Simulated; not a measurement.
**Te3As2 (quintuple layer): band gap by G0W0 on PBE**

Aim: the quasiparticle gap of Te3As2 (quintuple layer), starting from PBE.

Main program and level: unnamed code; PBE, then G0W0 on it, plane waves, PAW.

### Step 1. Starting point

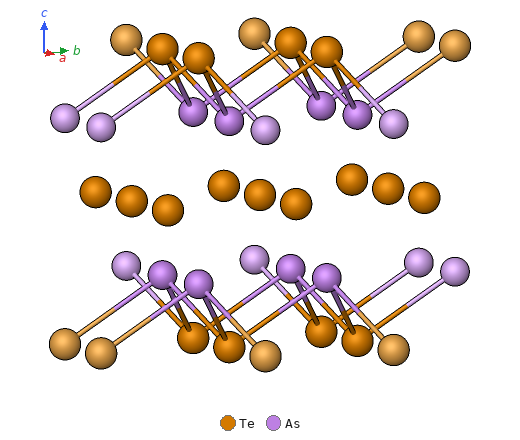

The starting structure, seen from the side, with the c axis up (tellurium orange, arsenic purple). 2×2×1 cells are drawn. Some periodic images of atoms are drawn too.

The cell holds 5 atoms: 3 Te and 2 As. Cell: a = 4.068 Å, b = 4.068 Å, c = 37.100 Å, α = 90.0°, β = 90.0°, γ = 120.0°. Vacuum lies along c.

The structure was relaxed with PBE. The runs that relaxed it are not among those shown. Spin-orbit coupling is left out unless a step names it. The Coulomb interaction is cut off across the vacuum.

### Step 2. The PBE band structure

Levels along a band path and on the mesh show where this functional puts the band edges.

This step: DFT, PBE, plane waves, PAW; PAW set soft_1.

input.yaml reads:

```yaml
crystal:
  lattice:
    - [4.0679918065, 0.0, 0.0]
    - [-2.0339959032, 3.5229842468, 0.0]
    - [0.0, 0.0, 37.1]
  atoms:
    - { symbol: Te, position: [0.0, 0.0, 0.5] }
    - { symbol: As, position: [0.3333333333, 0.6666666667, 0.5501909022] }
    - { symbol: As, position: [0.6666666667, 0.3333333333, 0.4498090978] }
    - { symbol: Te, position: [0.6666666667, 0.3333333333, 0.5934760859] }
    - { symbol: Te, position: [0.3333333333, 0.6666666667, 0.4065239141] }
  periodic: [true, true, false]
kpoints:
  mp_grid: { grid: [6, 6, 1] }
  band_path:
    path:
      - [0, 0, 0]
      - [0.5, 0, 0]
      - [0.3333333333333, 0.3333333333333, 0]
      - [0, 0, 0]
    npoints: 10
hamiltonian:
  xc: pbe
  pseudopotentials: { kind: paw, paw: { folder: soft_1 } }
scf:
  occupations: { method: fermi_dirac, width: 0.02 }
  n_extra_bands: 5
output:
  eigenvalues: true
  write_density: true
  write_potential: true
  elf: true
  volumetric_format: npy
```

Started as:

```console
> dft run input.yaml --threads 4 --pin off --max-ram 17510MiB --backend cpu --events-out ev --progress --plain --runs-dir out
```

Numbers of over 12 decimals in the logs are rounded to 6 here.

Log:

```text
scf.n_extra_bands = 5 over 39 filled bands (N_el = 78.0): the run solves 44 bands
Engine: dft, aarch64-unknown-linux-gnu
Pseudopotentials: kind: paw
Pseudopotential: Te, paw, valence charge 16, recommended cutoff 420 eV (normal), soft_1/Te.paw
Pseudopotential: As, paw, valence charge 15, recommended cutoff 420 eV (normal), soft_1/As.paw
Functional definition: PBE
  parameter kappa = 0.804
  parameter beta = 0.066725
  exchange = pbe_x(kappa = kappa, mu = beta*pi^2/3)
  correlation = pbe_c(beta = beta)
Crystal: 5 atoms, lattice volume = 531.698 Å³
Basis set: ecut = 420 eV, 10407 PW (Γ)
Bands: 44, of which v1, the nominal top of the filled ones, is band 39 counted from 1 (38 counted from 0)
Symmetry: 12 space group operations
Space group: P-3m1 (ITA 164), of the structure as read, at distance tolerance 8.1e-5 Å
k-points: 7 of 36
Non-local potential: Te, projectors of the file, l = 0: 2, l = 1: 2, l = 2: 2, l = 3: 1
Non-local potential: As, projectors of the file, l = 0: 2, l = 1: 2, l = 2: 3, l = 3: 1
PAW form: soft (Blöchl's): semilocal exchange-correlation on the pseudo side does not see the compensation charge
PAW one-centre angular grid: Te, 590 points (default); XC on 64 Gauss nodes
PAW one-centre angular grid: As, 590 points (default); XC on 64 Gauss nodes
Initial density: superposition of atomic densities (neutral atoms: chi_scale 0, normalization atom)
Initial wavefunctions: pseudopotential atomic-orbital guess
Functional: x = pbe(κ = 0.804, μ = 0.219515), c = pbe(β = 0.066725)
iter 1 solved again at ethr=5.21e-4 eV; its pass at ethr=3.10e-3 eV (dr2=4.07e-1 eV) is discarded
SCF iter   1: F=—  HF=-30652.456487 eV  |F-HF|=—  |Δ(HF+E_count)|=         —  Δρ=7.77e-3  dr2=4.12e-1  ethr=5.21e-4  ⟨swp⟩=2.0  Hψ=2151  notcnv=0
preconditioner: auto → Resta (q_TF=auto, 1.981 Å⁻¹)  ε∞=2.2  [insulator: Δε(μ)=0.883 eV  Ē_g=7.665 eV  σ=0.020 eV  W_gap=1.00  n_scr=88 (ndim 8)  ℏωp=8.5 eV  f_vac=0.707  D(μ)=0.00/eV (n_scr^D=0)  ε∞_Penn≈2.2  vacuum switching on, ρ_ref=4.3e-3 e/Å³]
SCF iter   2: F=—  HF=-30652.444869 eV  |F-HF|=—  |Δ(HF+E_count)|=   1.16e-2  Δρ=4.33e-3  dr2=2.87e-1  ethr=5.21e-4  ⟨swp⟩=4.0  Hψ=465  notcnv=0
SCF iter   3: F=—  HF=-30652.456258 eV  |F-HF|=—  |Δ(HF+E_count)|=   1.14e-2  Δρ=3.25e-3  dr2=3.62e-1  ethr=3.68e-4  ⟨swp⟩=4.0  Hψ=523  notcnv=0
SCF iter   4: F=—  HF=-30652.426959 eV  |F-HF|=—  |Δ(HF+E_count)|=   2.93e-2  Δρ=9.53e-4  dr2=4.93e-3  ethr=3.68e-4  ⟨swp⟩=3.3  Hψ=461  notcnv=0  defer=6
SCF iter   5: F=—  HF=-30652.427396 eV  |F-HF|=—  |Δ(HF+E_count)|=   4.37e-4  Δρ=2.02e-4  dr2=2.10e-4  ethr=6.32e-6  ⟨swp⟩=2.9  Hψ=465  notcnv=0  defer=6
SCF iter   6: F=—  HF=-30652.427473 eV  |F-HF|=—  |Δ(HF+E_count)|=   7.69e-5  Δρ=5.22e-5  dr2=1.24e-5  ethr=2.69e-7  ⟨swp⟩=3.7  Hψ=605  notcnv=0  defer=6
SCF iter   7: F=—  HF=-30652.427451 eV  |F-HF|=—  |Δ(HF+E_count)|=   2.12e-5  Δρ=1.42e-5  dr2=1.03e-6  ethr=1.58e-8  ⟨swp⟩=3.0  Hψ=666  notcnv=0  defer=6
SCF iter   8: F=-30652.427453 eV  HF=-30652.427453 eV  |F-HF|=4.14e-8  |Δ(HF+E_count)|=   1.32e-6  Δρ=3.39e-6  dr2=6.26e-8  ethr=1.28e-10  ⟨swp⟩=9.7  Hψ=1316  notcnv=0
SCF 1 converged in 8 iterations: F = -30652.427453 eV  dr2 = 6.26e-8
  greatest PAW one-centre occupation: 0.999 electrons in one spin orbital (limit 2), on the As atom at site 2 (counted from 0), in its partial waves of l = 2
NSCF: frozen V_eff on 31 k-points
WARN: The output density's exchange-correlation potential varies sharply where the density is thin. Do not read a vacuum level from v_tot or v_xc, or from such a field of the output density. On a cell that repeats whose density bears no net charge and no dipole along the vacuum's axis use v_es (v_loc + v_h of the components); under efield.dipole_correction with no amplitude use v_es + v_field, which holds any externa [...]
SCF converged after 8 iterations
Free energy (F): -30652.427453 eV
Harris-Foulkes:  -30652.427453 eV  (|F-HF|=4.14e-8)
Internal energy: -30652.427453 eV  (E = F + TS)
E sigma→0 (E₀):  -30652.427453 eV
Fermi energy:    -4.561750 eV
--- Per-component energies (eV) ---
  E_band       = -2350.977931
  E_kinetic    = 704.757602
  E_local      = -252293.746675  (includes V_loc(G=0)·N_el)
  E_nonlocal   = -588.991443
  E_hartree    = 125843.275477
  E_xc         = -505.655695
  E_vxc        = -449.648086  (∫ρ·V_xc dr)
  E_paw        = -18038.788520  (= ΣΔE_a)
  E_vpaw       = -1409.883062  (= ΣTr[D̂ρ^β])
  E_aug_tail   = 0.000256  (compensation charges beyond the density's cutoff)
  E_ewald      = 114226.721545
  E_smearing   = -0.000000  (= −TS)
  E_closure    = 0.000000  (closes the sum)
  Σ components = -30652.427453   (vs F -30652.427453, Δ=0.00e0)
--- Band table (eV; the first three rows and the last of 7) ---
  k-point 0: bands = [... 35 lower, -6.1273, -5.6531, -5.3035, -5.3035, -4.1545, -3.8460, -3.8460, -2.6363, ... 1 higher]
  k-point 1: bands = [... 35 lower, -6.6905, -5.5354, -5.1784, -5.0048, -3.8454, -3.4973, -3.3455, -2.2835, ... 1 higher]
  k-point 2: bands = [... 35 lower, -7.1146, -6.1664, -5.6087, -5.4288, -3.6901, -3.1676, -3.0231, -1.7435, ... 1 higher]
  k-point 6: bands = [... 35 lower, -7.9119, -6.4029, -5.5028, -5.5028, -3.4061, -2.7860, -2.7860, -1.4020, ... 1 higher]
```

The job ended after 6.7 s (4 threads of Arm Neoverse V2, shared host; peak memory 0.96 GiB).

Reading the cycles: dr2 is the Hartree energy of the density residual (eV), the measure of convergence; HF is the Harris–Foulkes estimate of the energy, which meets the free energy F at convergence.

This step gave:

| Item | Value |
| --- | --- |
| filled bands | 39 |
| gap | 0.6528 eV |
| valence top at | k = (0.100, 0.100, 0.000) |
| conduction bottom at | k = (0.100, 0.000, 0.000) |
| least direct gap | 0.7360 eV |
| cell height | 37.1 Å |
| thickness between outer atoms | 6.936 Å |
| ionisation potential (top face) | 4.901 eV |
| electron affinity (top face) | 4.248 eV |

Over mesh and path the gap is 0.653 eV, from k = (0.100, 0.100, 0.000) to k = (0.100, 0.000, 0.000). The least direct gap found is 0.736 eV, at k = (0.100, 0.000, 0.000). On the 6×6×1 mesh alone the same run gives 0.850 eV, so that mesh misses an edge of PBE: 0.850 − 0.653 = +0.197 eV. The program's warnings for this run: xc potential rough in thin density.

Electronic bands along the path, in eV, zero at the top of the highest nominally filled band:

```tsv
point	band 36	band 37	band 38	band 39	band 40	band 41	band 42	band 43
Γ	-1.23	-0.75	-0.40	-0.40	0.75	1.06	1.06	2.26
M	-2.33	-1.48	-0.94	-0.69	0.89	1.77	1.98	3.18
K	-3.01	-1.50	-0.60	-0.60	1.50	2.12	2.12	3.50
Γ	-1.23	-0.75	-0.40	-0.40	0.75	1.06	1.06	2.26
```

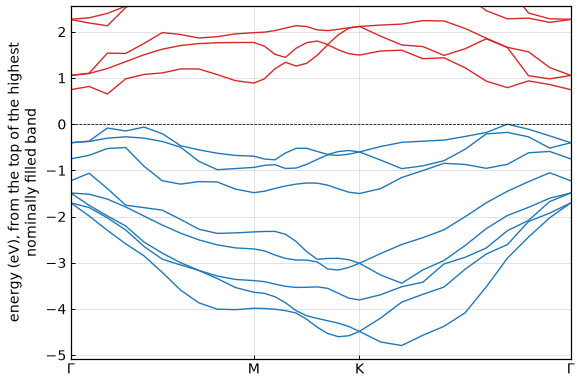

Electronic bands along the path; lines of filled and empty bands in two colours.

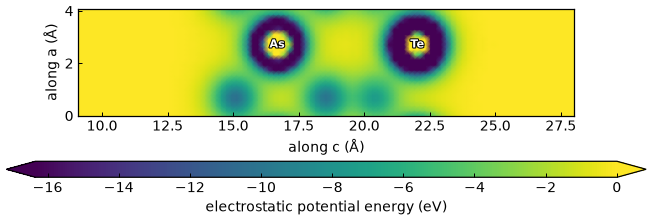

Electrostatic potential energy in the ca plane at fractional y = 0.333, with atoms of As and Te within 0.2 Å of it. With pseudopotentials it is smooth inside the atoms' cores, unlike the true potential. The far vacuum is left out of the map.

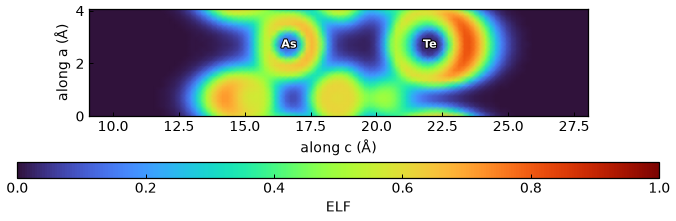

ELF in the ca plane at fractional y = 0.333, with atoms of As and Te within 0.2 Å of it. It is the smooth field of the valence electrons, not physical close to the nuclei. The far vacuum is left out of the map.

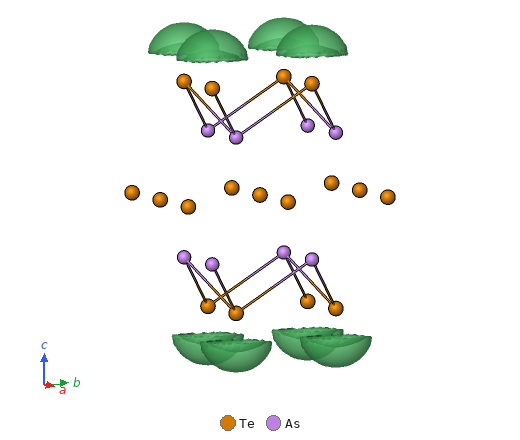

Surface of ELF = 0.73. 2×2×1 cells are drawn.

### Step 3. G0W0 on the 6×6×1 mesh

G0W0 replaces the xc potential by a self-energy built once from the orbitals of the start. Levels are corrected in the window of bands that the input names, at points of the mesh.

This step: G0W0 on PBE, plane waves, PAW; PAW set soft_1.

input.yaml, the sections that differ from step 2:

```yaml
kpoints:
  mp_grid: { grid: [6, 6, 1] }
scf:
  occupations: { method: fixed }
  convergence: { dr2_threshold: 1.0e-10 }
gw:
  n_empty_bands: 632
  ecut_chi: 65.0
  qp_bands: [v2, c2]
  qp_kpoints: band_edges
  screening: { model: contour_deformation }
# crystal, hamiltonian: as in step 2
# output: removed
```

Log:

```text
[...]
Crystal: 5 atoms, lattice volume = 531.698 Å³
Basis set: ecut = 420 eV, 10407 PW (Γ)
Bands: 47, of which v1, the nominal top of the filled ones, is band 39 counted from 1 (38 counted from 0)
Symmetry: 12 space group operations
[...]
k-points: 7 of 36
[...]
SCF iter  12: F=-30652.427453 eV  HF=-30652.427453 eV  |F-HF|=1.93e-10  |Δ(HF+E_count)|=  2.55e-11  Δρ=3.73e-8  dr2=4.11e-11  ethr=1.00e-12  ⟨swp⟩=21.4  Hψ=1908  notcnv=0
SCF 1 converged in 12 iterations: F = -30652.427453 eV  dr2 = 4.11e-11
[...]
NSCF: frozen V_eff on 7 k-points
G₀W₀ screening: q 1/7
[... further progress lines ...]
SCF converged after 12 iterations
Free energy (F): -30652.427453 eV
[...]
Internal energy: -30652.427453 eV  (E = F + TS)
E sigma→0 (E₀):  -30652.427453 eV
Fermi energy:    -5.004499 eV
[...]
--- Band table (eV; the first three rows and the last of 7) ---
  k-point 0: bands = [... 35 lower, -6.1270, -5.6527, -5.3032, -5.3032, -4.1542, -3.8457, -3.8457, -2.6360, ... 4 higher]
  k-point 1: bands = [... 35 lower, -6.6902, -5.5351, -5.1781, -5.0045, -3.8451, -3.4970, -3.3452, -2.2832, ... 4 higher]
  k-point 2: bands = [... 35 lower, -7.1143, -6.1661, -5.6084, -5.4285, -3.6898, -3.1673, -3.0228, -1.7432, ... 4 higher]
  k-point 6: bands = [... 35 lower, -7.9116, -6.4026, -5.5025, -5.5025, -3.4058, -2.7857, -2.7857, -1.4017, ... 4 higher]
--- G₀W₀: contour deformation, 7 samples at zero and on the imaginary axis and 1 off it, 36 q-points, 632 empty bands' worth ---
  eigenvalues of the whole cell's RPA ε∞ on this k-mesh (on a slab, of 1 + 4πα/V) = 1.2517, 13.4841, 13.4841; static W/v taken at q = 0 is 0.234568
  gw.qp_kpoints: band_edges: 7 of 7 stored k-points solved, in 1 pass; an edge of the gap read off the rows below is read off those points alone
    ik  band        ε_KS         Σx   Σc(E_QP)       V_xc       Z   E_QP_lin       E_QP  E_QP is
     0    38     -5.3032   -15.0392     0.9241   -13.9833  0.7035    -5.4356    -5.4350  root
     0    39     -5.3032   -15.0392     0.9241   -13.9833  0.7035    -5.4356    -5.4350  root
     0    40     -4.1542   -10.5699    -3.0779   -13.8902  0.7201    -3.9098    -3.9118  root
     0    41     -3.8457   -11.1757    -2.4981   -13.8234  0.7034    -3.6954    -3.6961  root
     1    38     -5.1781   -15.2323     0.9551   -14.1577  0.7038    -5.2981    -5.2976  root
     1    39     -5.0045   -14.8057     0.6223   -14.1245  0.7058    -5.0636    -5.0634  root
     1    40     -3.8451   -10.6403    -2.9215   -13.7646  0.7126    -3.6408    -3.6422  root
     1    41     -3.4970   -11.1648    -2.7047   -14.0396  0.6997    -3.3258    -3.3268  root
     2    38     -5.6084   -13.9929     0.6502   -13.2567  0.6979    -5.6947    -5.6944  root
     2    39     -5.4285   -15.1169     1.1038   -13.8757  0.6991    -5.5666    -5.5659  root
     2    40     -3.6898   -10.1014    -3.0627   -13.3382  0.7115    -3.5145    -3.5156  root
     2    41     -3.1673   -10.9150    -2.9509   -14.0429  0.6934    -2.9890    -2.9903  root
     3    38     -5.8365   -14.4940     1.1146   -13.2274  0.6896    -5.9895    -5.9884  root
     3    39     -5.5939   -15.0748     1.1943   -13.7330  0.6957    -5.7423    -5.7414  root
     3    40     -4.0125    -9.7357    -2.9195   -12.7847  0.7130    -3.8826    -3.8832  root
     3    41     -3.1330   -10.7297    -3.0065   -13.9072  0.6935    -2.9607    -2.9621  root
     4    38     -5.4444   -14.3110     0.6993   -13.5294  0.6998    -5.5270    -5.5267  root
     4    39     -5.1674   -14.8147     0.6743   -14.0609  0.7043    -5.2471    -5.2469  root
     4    40     -3.6802   -10.7397    -2.7752   -13.6891  0.7089    -3.5049    -3.5059  root
     4    41     -3.2683   -10.1488    -3.0789   -13.3847  0.6990    -3.1102    -3.1112  root
     5    38     -5.6862   -14.8073     1.1839   -13.4783  0.6923    -5.8323    -5.8314  root
     5    39     -5.3152   -14.7257     0.7908   -13.8474  0.7016    -5.4030    -5.4027  root
     5    40     -3.7556    -9.9417    -2.8491   -12.9164  0.7096    -3.6294    -3.6299  root
     5    41     -2.9545   -10.2294    -3.2522   -13.6571  0.6901    -2.7776    -2.7789  root
     6    38     -5.5025   -14.6717     1.0127   -13.5402  0.6971    -5.6219    -5.6213  root
     6    39     -5.5025   -14.6717     1.0127   -13.5402  0.6971    -5.6219    -5.6213  root
     6    40     -3.4058    -9.6482    -3.1483   -12.9499  0.7051    -3.2515    -3.2524  root
     6    41     -2.7857   -10.2681    -3.3332   -13.7840  0.6857    -2.6012    -2.6030  root
```

It took 8.7 min on 4 threads; peak memory 5.5 GiB.

This step gave:

```yaml
bands_summed: 671
plane_waves_in_the_screening_matrix: 655
q_points_in_the_mesh: 36
g0w0_gap_over_the_corrected_points: 1.152 eV
k_of_the_valence_top: 0, 0.1667, 0
k_of_the_conduction_bottom: 0, 0, 0
starting_gap_on_the_mesh: 0.8503 eV
z_at_the_valence_top: 0.7058
z_at_the_conduction_bottom: 0.7201
least_direct_g0w0_gap_over_the_corrected_points: 1.421 eV
```

Over all 7 irreducible mesh points the G0W0 gap is 1.152 eV, from k = (0.000, 0.167, 0.000) to k = Γ. The PBE gap of this run on the mesh is 0.850 eV. The two states that bound the G0W0 gap lie that far apart at the start, so the correction of the gap is 1.152 − 0.850 = +0.302 eV.

Labels follow the order of the start: v1 is the top filled band, c1 the lowest empty one; levels that stay degenerate share a row, the window can cut a multiplet, doubted levels are not marked in this list, bands outside the window were not corrected, and the list may be a part of the corrected levels. The levels before and after the correction (eV, zero at the valence-band top of each column):

```tsv
	conduction bottom	valence top
Kohn-Sham	0.85	0.00
G0W0	1.15	0.00
```

```tsv
	level	occupation	energy (eV)
Kohn-Sham	Γ v2-v1	2	-0.299
Kohn-Sham	Γ c1	0	0.850
Kohn-Sham	Γ c2	0	1.159
Kohn-Sham	(0 0.167 0) v2	2	-0.174
Kohn-Sham	(0 0.167 0) v1	2	0.000
Kohn-Sham	(0 0.167 0) c1	0	1.159
Kohn-Sham	(0 0.167 0) c2	0	1.507
G0W0	Γ v2-v1	2	-0.372
G0W0	Γ c1	0	1.152
G0W0	Γ c2	0	1.367
G0W0	(0 0.167 0) v2	2	-0.234
G0W0	(0 0.167 0) v1	2	0.000
G0W0	(0 0.167 0) c1	0	1.421
G0W0	(0 0.167 0) c2	0	1.737
```

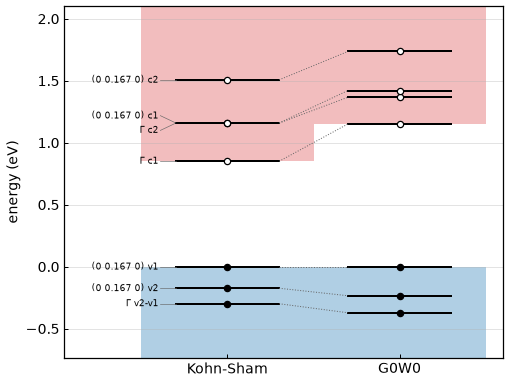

Levels before and after the correction. Shaded: valence and conduction bands. Filled marks are occupied levels, open marks empty ones.

The parts of the quasiparticle energy for the two states that bound the G0W0 gap, in eV on the run's own scale (QP = start + Σx + Σc − Vxc, with Σc at the quasiparticle energy):

```tsv
edge	k	band	start	Σx	Σc	Vxc	Z	QP
valence top	(0.000, 0.167, 0.000)	39	−5.005	−14.806	0.622	−14.124	0.706	−5.063
conduction bottom	Γ	40	−4.154	−10.570	−3.078	−13.890	0.720	−3.912
```

(Continued in part 2 of 2.)

[Paths, hosts, dates, memory and timing lines, banners, echoed tables and standing remarks are left out of the program output.]

[Logs are printed without paths, hosts, clocks, repeated set-up lines and the standing remarks that a program may print on its own settings, such as how far it seeks lower states.]

[Runs of the session that timed out or met a known fault of the program may be left out.]

[Cells called generated may have been cut or substituted from an entry of the Crystallography Open Database or the Materials Project.]

[Hosts, paths, dates, database ids (printed as entryN), source tags and the programs' standing remarks are cut or masked in the printed files.]
